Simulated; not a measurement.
# TlS (Pm-3m): following an unstable mode

Aim: this structure of TlS (Pm-3m) is to be tested for unstable modes, and one is followed downhill.

Method: DFT PBEsol, scalar-relativistic, plane waves, PAW; PAW set soft_1.

## Step 1: The structure

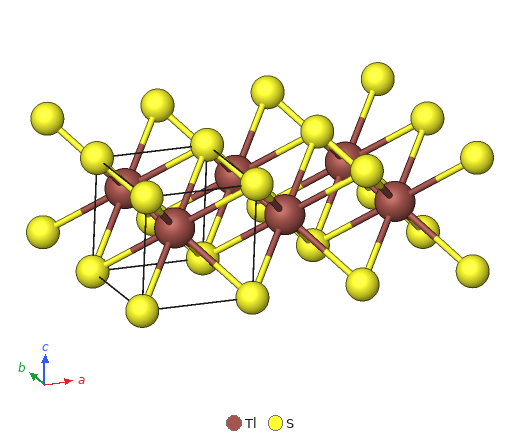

The cell as given, slightly off an axis (thallium brown, sulfur yellow). 3×2×1 cells are drawn. Some periodic images of atoms are drawn too.

## Step 2: The dispersion

The cell comes from relaxations at this level that are not shown. Stability and thermal properties need the whole zone. Linear response on a 4×4×4 q mesh gives force constants as far as a supercell of that size would.

input.yaml

```yaml
crystal:
  lattice:
    - [3.5134324571, 0.0, 0.0]
    - [0.0, 3.5134324571, 0.0]
    - [0.0, 0.0, 3.5134324571]
  atoms:
    - { symbol: Tl, position: [0.5, 0.5, 0.5] }
    - { symbol: S, position: [0.0, 0.0, 0.0] }
kpoints:
  mp_grid: { grid: [12, 12, 12] }
hamiltonian:
  xc: pbesol
  pseudopotentials: { kind: paw, paw: { folder: soft_1 }, xc_functional: pbe }
scf:
  occupations: { method: methfessel_paxton, width: 0.2 }
output:
  eigenvalues: true
phonons:
  method: dfpt
  qmesh: [4, 4, 4]
  temperatures: { t_max: 1000, t_step: 50 }
  qpath:
    path:
      - [[0.0, 0.0, 0.0], [0.0, 0.5, 0.0], [0.5, 0.5, 0.0], [0.0, 0.0, 0.0], [0.5, 0.5, 0.5], [0.0, 0.5, 0.0]]
      - [[0.5, 0.5, 0.5], [0.5, 0.5, 0.0]]
    npoints: 10
```

On the command line:

```sh
$ dft run input.yaml --threads 4 --pin off --max-ram 10240MiB --backend cpu --events-out ev --progress --plain --runs-dir out
```

Numbers of over 12 decimals in the logs are rounded to 6 here.

The log of the run:

```text
Engine: dft, aarch64-unknown-linux-gnu
Pseudopotentials: kind: paw
Pseudopotential: Tl, paw, valence charge 13, recommended cutoff 420 eV (normal), soft_1/Tl.paw
Pseudopotential: S, paw, valence charge 6, recommended cutoff 420 eV (normal), soft_1/S.paw
Functional definition: PBEsol
  exchange = pbesol_x
  correlation = pbesol_c
Crystal: 2 atoms, lattice volume = 43.371 Å³
Basis set: ecut = 420 eV, 847 PW (Γ), exchange–correlation on 48×48×48 points (8 copies of the dense FFT grid, shifted against one another)
Bands: 14, of which v1, the nominal top of the filled ones, is band 10 counted from 1 (9 counted from 0)
Symmetry: 48 space group operations
k-points: 84 of 1728
Non-local potential: Tl, projectors of the file, l = 0: 2, l = 1: 2, l = 2: 2, l = 3: 1
Non-local potential: S, projectors of the file, l = 0: 2, l = 1: 2, l = 2: 1
PAW form: soft (Blöchl's): semilocal exchange-correlation on the pseudo side does not see the compensation charge
PAW frozen core: Tl, regenerated for the run's functional, and the local potential with it (the file was generated under x = pbe(κ = 0.804, μ = 0.219515), c = pbe(β = 0.066725))
PAW frozen core: S, regenerated for the run's functional, and the local potential with it (the file was generated under x = pbe(κ = 0.804, μ = 0.219515), c = pbe(β = 0.066725))
PAW one-centre angular grid: Tl, 590 points (default); XC on 64 Gauss nodes
PAW one-centre angular grid: S, 110 points (default); XC on 64 Gauss nodes
Initial density: superposition of atomic densities (chi_scale 0.1, normalization cell, long waves kept (reshape's long-wave potential 0.00 eV rms))
Initial wavefunctions: pseudopotential atomic-orbital guess
Functional: x = pbesol(κ = 0.804, μ = 0.123457), c = pbesol(β = 0.046)
SCF iter   1: F=—  HF=-12182.642587 eV  |F-HF|=—  |Δ(HF+E_count)|=         —  Δρ=1.77e-2  dr2=1.36e-1  ethr=3.10e-3  ⟨swp⟩=6.2  Hψ=7318  notcnv=0
preconditioner: auto → none  [metal: Δε(μ)=0.032 eV  Ē_g=13.782 eV  σ=0.200 eV  W_gap=0.14  n_scr=6 (ndim 8)  ℏωp=24.6 eV  f_vac=0.000  D(μ)=1.16/eV (n_scr^D=6)  sad-step TF]
SCF iter   2: F=—  HF=-12182.615454 eV  |F-HF|=—  |Δ(HF+E_count)|=   2.71e-2  S|Δr|=    0.00e0  Δρ=9.79e-3  dr2=4.67e-2  ethr=7.13e-4  ⟨swp⟩=1.0  Hψ=1848  notcnv=0
SCF iter   3: F=—  HF=-12182.601509 eV  |F-HF|=—  |Δ(HF+E_count)|=   1.39e-2  S|Δr|=    0.00e0  Δρ=1.17e-3  dr2=7.15e-4  ethr=2.46e-4  ⟨swp⟩=2.8  Hψ=1892  notcnv=0
SCF iter   4: F=—  HF=-12182.601391 eV  |F-HF|=—  |Δ(HF+E_count)|=   1.18e-4  S|Δr|=    0.00e0  Δρ=4.11e-4  dr2=4.10e-5  ethr=3.76e-6  ⟨swp⟩=2.0  Hψ=1900  notcnv=0
SCF iter   5: F=—  HF=-12182.601406 eV  |F-HF|=—  |Δ(HF+E_count)|=   1.51e-5  S|Δr|=    0.00e0  Δρ=1.10e-4  dr2=3.00e-6  ethr=2.16e-7  ⟨swp⟩=2.5  Hψ=1902  notcnv=0
SCF iter   6: F=—  HF=-12182.601403 eV  |F-HF|=—  |Δ(HF+E_count)|=   3.15e-6  S|Δr|=    0.00e0  Δρ=1.64e-5  dr2=7.58e-8  ethr=1.58e-8  ⟨swp⟩=2.1  Hψ=1796  notcnv=0
SCF iter   7: F=—  HF=-12182.601405 eV  |F-HF|=—  |Δ(HF+E_count)|=   1.53e-6  S|Δr|=    0.00e0  Δρ=6.85e-7  dr2=1.51e-10  ethr=3.99e-10  ⟨swp⟩=2.0  Hψ=1903  notcnv=0
SCF iter   8: F=-12182.601405 eV  HF=-12182.601405 eV  |F-HF|=0.00e0  |Δ(HF+E_count)|=  1.82e-12  S|Δr|=    0.00e0  Δρ=6.59e-8  dr2=1.00e-12  ethr=1.00e-12  ⟨swp⟩=8.1  Hψ=6827  notcnv=0
SCF 1 converged in 8 iterations: F = -12182.601405 eV  dr2 = 1.00e-12
  greatest PAW one-centre occupation: 0.966 electrons in one spin orbital (limit 2), on the Tl atom at site 0 (counted from 0), in its partial waves of l = 2
phonons: the bands overlap, so this run is a metal and interpolates without the dipole-dipole term. If the crystal is really an insulator or semiconductor, its LO-TO splitting is missing
NSCF: frozen V_eff on 84 k-points
WARN: eigensolver did not converge in 6 slots of this pass, the one above among them; of largest residual over every band (k=81): 1 band(s) unlocked (lowest unlocked band 13, counted from 0; max residual 4.07e-5 eV among the unlocked bands, 4.07e-5 eV over every band); of lowest unlocked band (k=74): band 13
NSCF: frozen V_eff on 196 k-points
DFPT response loops at q = (0, 0, 0) (fractional): preconditioner auto → Kerker (q_TF=auto, 2.378 Å⁻¹) (partly filled bands, converged f_vac=0.000); β = 1.00, the filter's whole step (`scf.mixing.beta` (0.50) is not read by the response loops under this deck's `scf.mixing.preconditioner`; to damp them name `kerker` or `kerker_dos`, under which they read `scf.mixing.beta`, and type it under 1.00, their step now; both keys bind the ground state too); Broyden in place of MSR1
NSCF: frozen V_eff on 1176 k-points
DFPT response loops at q = (0, 0, 0.25) (fractional): mixed as the last ones told, above
NSCF: frozen V_eff on 686 k-points
DFPT response loops at q = (0, 0, -0.5) (fractional): mixed as the last ones told, above
NSCF: frozen V_eff on 2016 k-points
DFPT response loops at q = (0, 0.25, 0.25) (fractional): mixed as the last ones told, above
NSCF: frozen V_eff on 1176 k-points
DFPT response loops at q = (0, 0.25, -0.5) (fractional): mixed as the last ones told, above
NSCF: frozen V_eff on 686 k-points
DFPT response loops at q = (0, -0.5, -0.5) (fractional): mixed as the last ones told, above
NSCF: frozen V_eff on 1872 k-points
DFPT response loops at q = (0.25, 0.25, 0.25) (fractional): mixed as the last ones told, above
NSCF: frozen V_eff on 2016 k-points
DFPT response loops at q = (0.25, 0.25, -0.5) (fractional): mixed as the last ones told, above
NSCF: frozen V_eff on 1176 k-points
DFPT response loops at q = (0.25, -0.5, -0.5) (fractional): mixed as the last ones told, above
NSCF: frozen V_eff on 392 k-points
DFPT response loops at q = (-0.5, -0.5, -0.5) (fractional): mixed as the last ones told, above
SCF converged after 8 iterations
Stability not checked: this state was not tested for a lower state beside it, because cold or Methfessel-Paxton smearing, or corrected tetrahedra, fill the levels in a way that the test cannot read (fill_not_monotonic; see scf.lower_state_search)
Free energy (F): -12182.601405 eV
Harris-Foulkes:  -12182.601405 eV  (|F-HF|=0.00e0)
Internal energy: -12182.602218 eV  (E = F + TS)
E sigma→0 (E₀):  -12182.601608 eV
Entropy (-TS):   0.000813 eV (0.407 meV/atom)
Fermi energy:    9.197378 eV
--- Per-component energies (eV) ---
  E_band       = 28.380646
  E_kinetic    = 371.317977
  E_local      = -872.573108  (includes V_loc(G=0)·N_el)
  E_nonlocal   = 352.952284
  E_hartree    = 316.920543
  E_xc         = -271.240549
  E_vxc        = -204.566553  (∫ρ·V_xc dr)
  E_paw        = -10631.792110  (= ΣΔE_a)
  E_vpaw       = -252.591028  (= ΣTr[D̂ρ^β])
  E_aug_tail   = -0.000044  (compensation charges beyond the density's cutoff)
  E_ewald      = -1448.287492
  E_core_change = 0.100282  (= ΣΔE_core)
  E_smearing   = 0.000813  (= −TS)
  E_closure    = -0.000000  (closes the sum)
  Σ components = -12182.601405   (vs F -12182.601405, Δ=0.00e0)
--- Band table (eV; the first three rows and the last of 84) ---
  k-point 0: bands = [... 6 lower, 5.2662, 8.0136, 8.0136, 8.0136, 15.8472, 15.8472, 18.9243, 18.9243]
  k-point 1: bands = [... 6 lower, 4.9866, 8.0795, 8.0795, 8.1758, 15.8719, 15.9430, 18.6110, 18.6110]
  k-point 2: bands = [... 6 lower, 4.3263, 8.2667, 8.2667, 8.5511, 15.7228, 15.9426, 17.8575, 17.8575]
  k-point 83: bands = [... 6 lower, 7.3113, 7.3113, 7.3113, 7.3192, 10.3331, 10.3331, 10.3331, 25.2644]
--- Phonons (Γ-DFPT): 2 representative perturbations + reference (Σ response iterations 6) ---
  ASR residual: 5.090e-5 → 0.000e0 eV/Å²; symmetrization residual: 6.156e-7 eV/Å²
  ASR residual per site (eV/Å²): 2.67e-5 5.09e-5
  Γ frequencies (cm⁻¹): 0.00 0.00 0.00 56.78 56.78 56.78
--- Phonons (arbitrary-q DFPT): 10 irreducible q on the 4×4×4 mesh ---
  q = [0.0000, 0.0000, 0.0000] (star 1, of the zone-centre solve; hermiticity 3.75e-6, symmetrization 6.38e-11): 0.00 0.00 0.00 56.78 56.78 56.78
  q = [0.0000, 0.0000, 0.2500] (star 6, 4 solved perturbations in 1848 linear systems a pass and spin channel, the states on 588 of 1728 k-point pairs; hermiticity 2.37e-6, symmetrization 3.55e-12): -62.20 -62.20 21.17 21.17 62.94 133.04
  q = [0.0000, 0.0000, -0.5000] (star 3, 4 solved perturbations in 1078 linear systems a pass and spin channel, the states on 343 of 1728 k-point pairs; hermiticity 1.19e-8, symmetrization 8.51e-9): -49.15 -49.15 23.63 23.63 87.89 132.15
  q = [0.0000, 0.2500, 0.2500] (star 12, 4 solved perturbations in 3108 linear systems a pass and spin channel, the states on 1008 of 1728 k-point pairs; hermiticity 1.86e-6, symmetrization 6.87e-13): -107.33 18.29 47.16 65.73 108.30 149.61
  q = [0.0000, 0.2500, -0.5000] (star 12, 6 solved perturbations on 588 of 1728 k-point pairs; hermiticity 1.15e-6, symmetrization 2.72e-8): -106.74 15.99 48.11 77.84 139.62 152.23
  q = [0.0000, -0.5000, -0.5000] (star 3, 4 solved perturbations in 1078 linear systems a pass and spin channel, the states on 343 of 1728 k-point pairs; hermiticity 2.11e-6, symmetrization 1.84e-11): -127.85 -12.71 64.49 64.49 187.64 187.64
  q = [0.2500, 0.2500, 0.2500] (star 8, 2 solved perturbations on 936 of 1728 k-point pairs; hermiticity 7.14e-7, symmetrization 1.72e-12): 50.31 50.31 61.28 103.38 139.92 139.92
  q = [0.2500, 0.2500, -0.5000] (star 12, 4 solved perturbations in 3108 linear systems a pass and spin channel, the states on 1008 of 1728 k-point pairs; hermiticity 3.83e-7, symmetrization 4.98e-9): 45.09 53.85 72.95 121.55 124.07 157.39
  q = [0.2500, -0.5000, -0.5000] (star 6, 4 solved perturbations in 1848 linear systems a pass and spin channel, the states on 588 of 1728 k-point pairs; hermiticity 1.22e-6, symmetrization 1.60e-8): 50.56 67.32 67.32 122.76 174.41 174.41
  q = [-0.5000, -0.5000, -0.5000] (star 1, 2 solved perturbations on 196 of 1728 k-point pairs; hermiticity 8.26e-11, symmetrization 4.13e-11): 70.07 70.07 70.07 173.03 173.03 173.03
  sum rule: each row above includes the acoustic sum rule's correction from the zone centre's row sums; it moved no ω² by more than (0.66 cm⁻¹)²
  mesh force constants: q→R imaginary residual 1.79e-18; ASR residual 5.090e-5 → 0.000e0 eV/Å²; symmetrization residual 2.665e-15 eV/Å²
  interpolated dispersion: 62 rows × 6 modes
  density of states and harmonic sums: on the 20×20×20 q-mesh, interpolated from the force constants of a 4×4×4 supercell (no non-analytic term)
  largest difference from the sums on the solved wave vectors: F 5.06e-2 eV, S 5.98e-5 and C_V 1.80e-5 eV/K
  zero-point energy: 0.027992 eV/cell   skipped modes (ω ≤ 0): 211, of them read as no rigid motion or as one in doubt: 208 (6.900e-1 modes/cell left out, lowest -127.85 cm⁻¹)   left out of the sums: 1.15e-1 of the cell's modes: C_V's classical limit lies that fraction below 3 k_B per atom; for a crystal, a wire or a layer, F and S can be off by more, and a phonons.interpolated_qmesh denser along its periods is the remedy for the sampling
```

Wall time 3.1 min (4 threads of Arm Neoverse V1, shared host); peak memory 1.5 GiB; 12 min of CPU time.

Reading the cycles: dr2 is the Hartree energy of the density residual (eV), the measure of convergence; HF is the Harris–Foulkes estimate of the energy, which meets the free energy F at convergence.

Numbers from this step:

```yaml
volume_per_atom: 21.69 Å³
gap_on_the_k_mesh: 0 eV
sum_rule_residual_before_enforcement: 5.09e-5 eV/Å²
lowest_frequency_on_the_path: -127.8 cm⁻¹
point_group: m-3m
highest_frequency_on_the_path_or_at_a_solved_wavevector: 187.6 cm⁻¹
highest_optical_mode_at_the_zone_centre_no_lo_to_term: 56.78 cm⁻¹
lowest_optical_zone_centre_mode: 56.78 cm⁻¹
lowest_mode_on_the_q_mesh_acoustic_modes_at_gamma_apart: -127.8 cm⁻¹
```

Frequencies (cm⁻¹) solved at each irreducible wavevector; negative means imaginary. Frequencies by wavevector, by row:

| q in reciprocal lattice units | star | mode 1 | mode 2 | mode 3 | mode 4 | mode 5 | mode 6 |
| --- | --- | --- | --- | --- | --- | --- | --- |
| 0 0 0 | 1 | 0 | 0 | 0 | 56.8 | 56.8 | 56.8 |
| 0 0 0.25 | 6 | -62.2 | -62.2 | 21.2 | 21.2 | 62.9 | 133 |
| 0 0 -0.5 | 3 | -49.1 | -49.1 | 23.6 | 23.6 | 87.9 | 132.2 |
| 0 0.25 0.25 | 12 | -107.3 | 18.3 | 47.2 | 65.7 | 108.3 | 149.6 |
| 0 0.25 -0.5 | 12 | -106.7 | 16 | 48.1 | 77.8 | 139.6 | 152.2 |
| 0 -0.5 -0.5 | 3 | -127.8 | -12.7 | 64.5 | 64.5 | 187.6 | 187.6 |
| 0.25 0.25 0.25 | 8 | 50.3 | 50.3 | 61.3 | 103.4 | 139.9 | 139.9 |
| 0.25 0.25 -0.5 | 12 | 45.1 | 53.9 | 73 | 121.5 | 124.1 | 157.4 |
| 0.25 -0.5 -0.5 | 6 | 50.6 | 67.3 | 67.3 | 122.8 | 174.4 | 174.4 |
| -0.5 -0.5 -0.5 | 1 | 70.1 | 70.1 | 70.1 | 173 | 173 | 173 |

Interpolated from a 4×4×4 q mesh. Phonon branches along the path, in cm⁻¹:

| point | branch 1 | branch 2 | branch 3 | branch 4 | branch 5 | branch 6 |
| --- | --- | --- | --- | --- | --- | --- |
| Γ | 0 | 0 | 0 | 57 | 57 | 57 |
| X | -49 | -49 | 24 | 24 | 88 | 132 |
| M | -128 | -13 | 64 | 64 | 188 | 188 |
| Γ | 0 | 0 | 0 | 57 | 57 | 57 |
| R | 70 | 70 | 70 | 173 | 173 | 173 |
| X | -49 | -49 | 24 | 24 | 88 | 132 |
| jump to R | 70 | 70 | 70 | 173 | 173 | 173 |
| M | -128 | -13 | 64 | 64 | 188 | 188 |

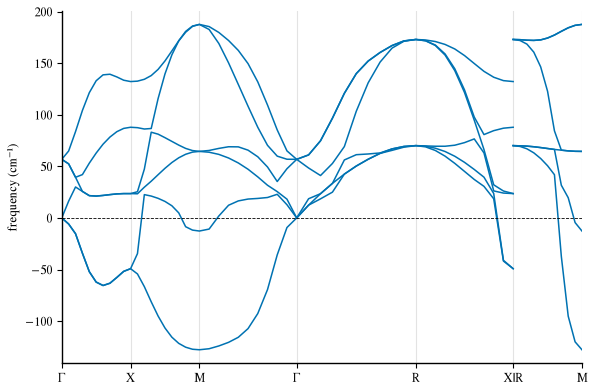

Phonon branches along the path.

Symmetry leaves 10 wavevectors to solve. The lowest mode among them, the acoustic zeros apart, lies at q = (0, -0.5, -0.5) and is imaginary, 127.8i cm⁻¹, so the energy falls along it.

## Step 3: The mode frozen in, largest atomic shift 0 Å

The mode followed lies at q = (0, 0.25, 0.25) with frequency 107.3i cm⁻¹, one of the unstable modes though not the softest. At small amplitude the distorted cell has space group no. 51 by a symmetry search on the positions. The undistorted cell that holds it gives the zero of energy on the same k mesh.

System of this step: TlS. The structure is cubic, space group Pm-3m (No. 221). The conventional cell has a = 3.513 Å, b = 3.513 Å, c = 3.513 Å, α = 90.00°, β = 90.00°, γ = 90.00°. Nearest to Tl lie 8 S at 3.04 Å. Nearest to S lie 8 Tl at 3.04 Å. Farther neighbours and most contacts between anions are not listed.

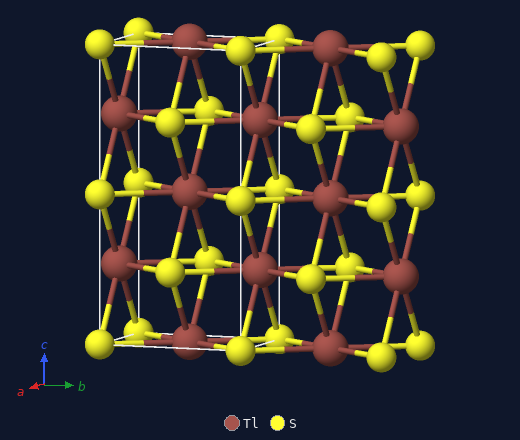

The cell of this step (thallium brown, sulfur yellow). 1×2×1 cells are drawn. Some periodic images of atoms are drawn too.

input.yaml, the sections that differ from step 2:

```yaml
crystal:
  lattice:
    - [3.5134324571, 0.0, 0.0]
    - [0.0, 3.5134324571, -3.5134324571]
    - [0.0, 7.0268649142, 7.0268649142]
  atoms:
    - { symbol: Tl, position: [0.5, 0.0, 0.25] }
    - { symbol: Tl, position: [0.5, 0.5, 0.5] }
    - { symbol: Tl, position: [0.5, 0.0, 0.75] }
    - { symbol: Tl, position: [0.5, 0.5, 0.0] }
    - { symbol: S, position: [0.0, 0.0, 0.5] }
    - { symbol: S, position: [0.0, 0.5, 0.75] }
    - { symbol: S, position: [0.0, 0.0, 0.0] }
    - { symbol: S, position: [0.0, 0.5, 0.25] }
kpoints:
  mp_grid: { grid: [10, 8, 4] }
output:
  forces: true
  stress: true
  eigenvalues: true
# hamiltonian, scf: as in step 2
# phonons: removed
```

The log of the run:

```text
[...]
Crystal: 8 atoms, lattice volume = 173.482 Å³
Basis set: ecut = 420 eV, 3379 PW (Γ), exchange–correlation on 48×72×144 points (8 copies of the dense FFT grid, shifted against one another)
Bands: 46, of which v1, the nominal top of the filled ones, is band 38 counted from 1 (37 counted from 0)
Symmetry: 32 space group operations
[...]
k-points: 90 of 320
[...]
k-point 0: bands = [... 34 lower, 8.0302, 8.8766, 8.8766, 9.2364, 10.1793, 10.1793, 13.4041, 13.4041, ... 4 higher]
  k-point 1: bands = [... 34 lower, 8.4080, 8.5902, 9.0905, 9.2164, 9.2328, 9.9856, 13.5365, 14.4496, ... 4 higher]
  k-point 2: bands = [... 34 lower, 8.3068, 8.3068, 9.2001, 9.2001, 9.2062, 9.2062, 14.2719, 14.2719, ... 4 higher]
  k-point 89: bands = [... 34 lower, 6.9617, 6.9617, 8.8225, 8.8225, 8.8225, 8.8225, 14.1696, 14.1696, ... 4 higher]
[key lines of the parts left out:]
SCF converged after 7 iterations
Free energy (F): -48730.356928 eV
Fermi energy:    9.243242 eV
P = ⅓ Tr σ = 0.0041 GPa (0.041 kbar)
```

It took 9.8 s on 4 threads; peak memory 0.79 GiB; 38 s of CPU time.

Numbers from this step:

- pressure: 0.004112 GPa
- energy from the undistorted cell: 0 meV/atom

The run ends at a pressure of 0.00 GPa.

## Step 4: The mode frozen in, largest atomic shift 0.45 Å

The atoms are moved along the unstable eigenvector, the largest shift by 0.45 Å, with the cell fixed.

input.yaml, the sections that differ from step 3:

```yaml
crystal:
  lattice:
    - [3.5134324571, 0.0, 0.0]
    - [0.0, 3.5134324571, -3.5134324571]
    - [0.0, 7.0268649142, 7.0268649142]
  atoms:
    - { symbol: Tl, position: [0.5, 0.0, 0.25] }
    - { symbol: Tl, position: [0.5030683105, 0.5, 0.5] }
    - { symbol: Tl, position: [0.5, 0.0, 0.75] }
    - { symbol: Tl, position: [0.4969316895, 0.5, 0.0] }
    - { symbol: S, position: [-0.1280798779, 0.0, 0.5] }
    - { symbol: S, position: [0.0, 0.5, 0.75] }
    - { symbol: S, position: [0.1280798779, 0.0, 0.0] }
    - { symbol: S, position: [0.0, 0.5, 0.25] }
# kpoints, hamiltonian, scf, output: as in step 3
```

The log of the run:

```text
[...]
Crystal: 8 atoms, lattice volume = 173.482 Å³
Basis set: ecut = 420 eV, 3379 PW (Γ), exchange–correlation on 48×72×144 points (8 copies of the dense FFT grid, shifted against one another)
Bands: 46, of which v1, the nominal top of the filled ones, is band 38 counted from 1 (37 counted from 0)
Symmetry: 8 space group operations
[...]
k-points: 90 of 320
[...]
k-point 0: bands = [... 34 lower, 8.2330, 8.9667, 9.0242, 9.0291, 10.3406, 10.3481, 13.3873, 13.4405, ... 4 higher]
  k-point 1: bands = [... 34 lower, 8.2802, 8.8755, 9.0073, 9.1522, 9.2694, 10.2477, 13.6129, 14.3272, ... 4 higher]
  k-point 2: bands = [... 34 lower, 8.3671, 8.3671, 8.9772, 8.9772, 9.5469, 9.5469, 14.2873, 14.2873, ... 4 higher]
  k-point 89: bands = [... 34 lower, 6.9910, 6.9910, 9.0804, 9.0804, 9.1082, 9.1082, 13.8445, 13.8445, ... 4 higher]
[key lines of the parts left out:]
SCF converged after 8 iterations
Free energy (F): -48730.495651 eV
Fermi energy:    9.461132 eV
P = ⅓ Tr σ = 1.3534 GPa (13.534 kbar)
```

Wall time 11 s (4 threads); peak memory 0.8 GiB.

Numbers from this step:

```
pressure                         : 1.353 GPa
energy from the undistorted cell : -17.70 meV/atom
```

The energy, extrapolated to zero smearing, is -17.70 meV/atom against the undistorted cell.

The run ends at a pressure of 1.35 GPa, with forces up to 0.12 eV/Å.

## Step 5: Energy along the mode, all amplitudes (two of the runs are shown above)

An imaginary frequency means negative curvature, so the energy should fall and then rise again as anharmonic terms take over.

This step gave:

```
depth at the lowest point sampled  : 17.70 meV/atom
largest atomic shift at that point : 0.45 Å
```

The energy from the parent by largest atomic shift:

| largest atomic shift (Å) | energy from the parent (meV/atom) |
| --- | --- |
| 0.000 | 0 |
| 0.040 | -0.388 |
| 0.080 | -1.49 |
| 0.140 | -4.17 |
| 0.220 | -8.74 |
| 0.320 | -14.1 |
| 0.450 | -17.7 |
| 0.600 | -14.9 |

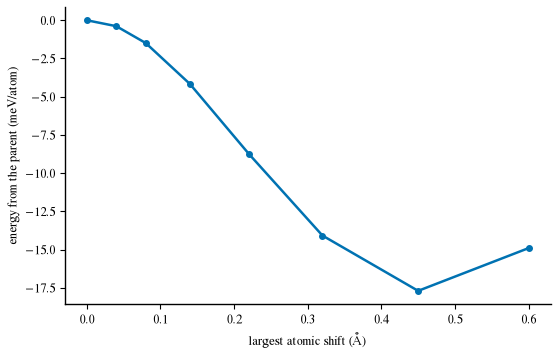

Energy from the parent, plotted against largest atomic shift.

Displacement at unit largest shift by atom:

| atom | x (Å) | y (Å) | z (Å) | size |
| --- | --- | --- | --- | --- |
| Tl1 | 0.00 | 0.00 | 0.00 | 0.00 |
| Tl2 | 0.02 | 0.00 | 0.00 | 0.02 |
| Tl3 | 0.00 | 0.00 | 0.00 | 0.00 |
| Tl4 | -0.02 | 0.00 | 0.00 | 0.02 |
| S5 | -1.00 | 0.00 | 0.00 | 1.00 |
| S6 | 0.00 | 0.00 | 0.00 | 0.00 |
| S7 | 1.00 | 0.00 | 0.00 | 1.00 |
| S8 | 0.00 | 0.00 | 0.00 | 0.00 |

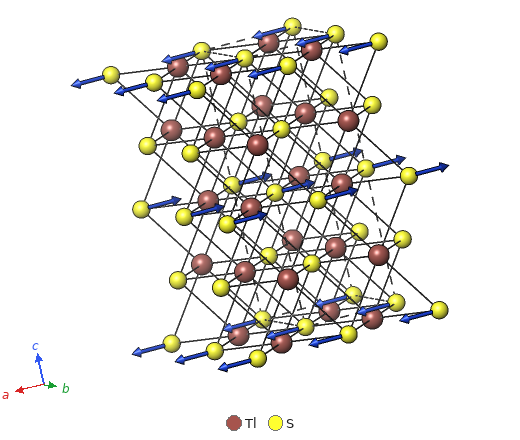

Displacement at unit largest shift as arrows, the longest 1 Å. 2×2×1 cells are drawn. Some periodic images of atoms are drawn too.

The lowest of the steps tried is at 0.45 Å, 17.7 meV/atom below the parent; the bottom of the well need not coincide with a step.

(Continued in part 2 of 3.)

[Logs are printed without paths, hosts, clocks, repeated set-up lines and the standing remarks that a program may print on its own settings, such as how far it seeks lower states.]

[Hosts, paths, dates, database ids (printed as entryN), source tags and the programs' standing remarks are cut or masked in the printed files.]
